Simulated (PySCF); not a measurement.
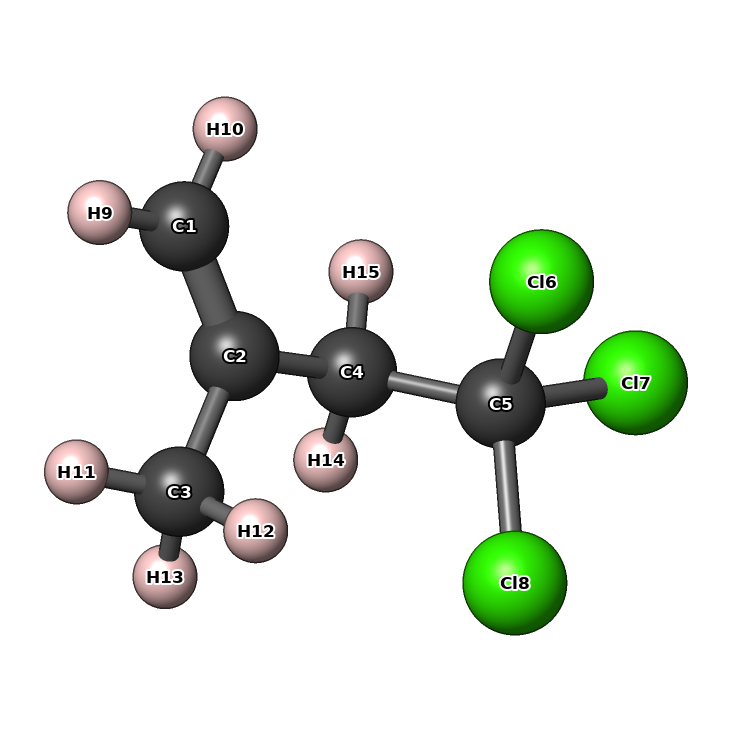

The thickness of each stick grows with its Mayer bond order. Computed geometry: GFN2-xTB optimisation. No frequency run is at hand to confirm it as a minimum. Level of theory: PBE0/pcSseg-1 (PySCF 2.14.0).

List the Mayer bond orders of C1–C2, C1–H9, C1–H10, C2–C3, C2–C4, C3–H11, C3–H12, C3–H13, C4–C5, C4–H14, C4–H15, C5–Cl6, C5–Cl7, C5–Cl8.

```
  bond  Mayer order  length (Å)
 C1–C2         1.97       1.323
 C1–H9         0.94       1.076
C1–H10         0.94       1.076
 C2–C3         1.04       1.496
 C2–C4         1.04       1.511
C3–H11         0.96       1.086
C3–H12         0.94       1.089
C3–H13         0.95       1.088
 C4–C5         0.88       1.523
C4–H14         0.92       1.093
C4–H15         0.92       1.092
C5–Cl6         1.04       1.776
C5–Cl7         1.04       1.788
C5–Cl8         1.03       1.776
```

Time and hardware: the PBE0/pcSseg-1 NMR shielding run behind this (15 atoms in its input) took 52 s (wall time) on one thread of Arm Neoverse N1, with a peak memory of 0.9 GiB. The host was shared with other jobs, which can slow a run.
